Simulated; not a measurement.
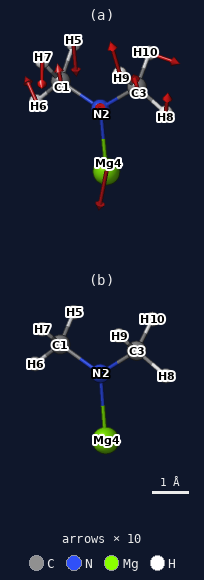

The structure of C$_{2}$H$_{6}$MgN (multiplicity 4) before (top) and after (bottom) a relaxation, at one scale. The red arrows give the displacements, 10 times their true length.

Style: ball-and-stick. Shown at a tilt.

Computed with UKS LC-wPBE/6-31G.

The input:
```yaml
crystal:
  periodic: [false, false, false]
  atoms:
    - {symbol: C, position_ang: [-0.503056, 1.090740, -0.073275]}
    - {symbol: N, position_ang: [-0.415186, -0.307508, -0.167105]}
    - {symbol: C, position_ang: [0.701276, -1.001609, 0.428350]}
    - {symbol: Mg, position_ang: [-1.720515, -1.230931, -1.135136]}
    - {symbol: H, position_ang: [0.523578, 1.626443, -0.494000]}
    - {symbol: H, position_ang: [-1.376372, 1.467900, -0.511460]}
    - {symbol: H, position_ang: [-0.359401, 1.513114, 0.927767]}
    - {symbol: H, position_ang: [0.622648, -2.027802, 0.107683]}
    - {symbol: H, position_ang: [0.718672, -0.692700, 1.322826]}
    - {symbol: H, position_ang: [1.643130, -0.476563, -0.093032]}
basis:
  gaussian: {orbitals: 6-31G}
magnetization: {spin_polarized: true, initial_magnetization: 3}
hamiltonian: {xc: {name: LC-wPBE}}
relax: {f_tol: 0.001, max_steps: 2}
output: {forces: true}
```

Run as
```bash
dft run in.yaml --threads 4 --pin off --events-out ev --progress --plain --max-ram 10444MiB
```

### Summarise the run.

The relaxation stopped without meeting its thresholds, so the last structure isn't shown to be converged. The input was poor on purpose: steps. The energy falls by 1.425 eV in 1 geometry step. The largest force component goes from 9.1 to 2.4 eV/Å. H7 moves most after the best rigid fit: 0.14 Å. Largest moves by element: H 0.14 Å, Mg 0.13 Å, C 0.06 Å, N 0.06 Å. Among the contacts that change: C3–H9 0.946 → 1.058 Å, N2–Mg4 1.869 → 1.976 Å, C1–H5 1.232 → 1.147 Å, C3–H10 1.198 → 1.135 Å. Among the angles between lasting bonds that change: H5–C1–H7 92.0° → 106.1°, H8–C3–H9 126.4° → 119.7°, N2–C3–H10 102.6° → 108.6°.

Limits of the set-up: the basis has no polarisation functions, which atoms past neon need.

Timing: the run behind this (10 atoms in its input) lasted 5.5 s of wall time on 4 threads of Arm Neoverse V1. The host was shared, and the program was a development build.
